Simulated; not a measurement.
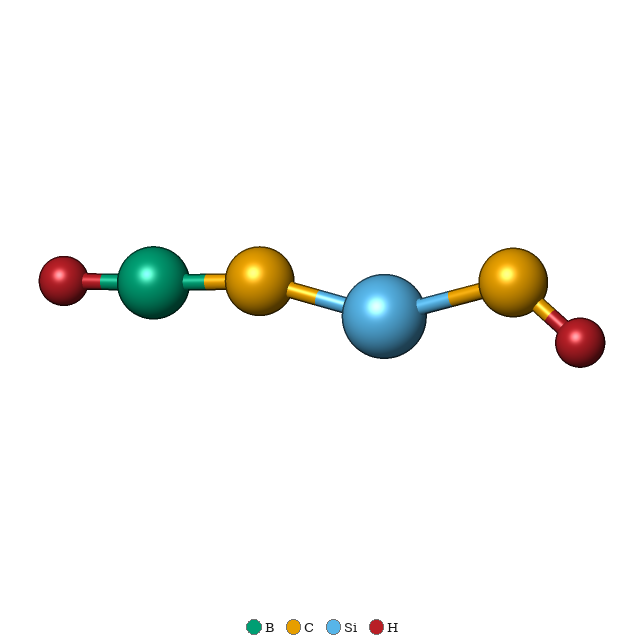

Charge +1, singlet. Computed geometry: PBE0-D4/def2-TZVP optimisation. No frequency run is at hand to confirm it as a minimum. Properties computed with RKS PBE0-D4/def2-TZVPP.

Predict the main results.

The species is C2H2BSi(+).
- HOMO energy (Kohn–Sham orbital): −13.10 eV
- LUMO energy (Kohn–Sham orbital): −11.08 eV
- HOMO–LUMO gap: 2.03 eV

Cost: the PBE0-D4/def2-TZVPP run behind this (6 atoms in its input) needed 3.3 s of wall time on 2 threads of Arm Neoverse V1. The host was shared with other jobs. The program was a development build.
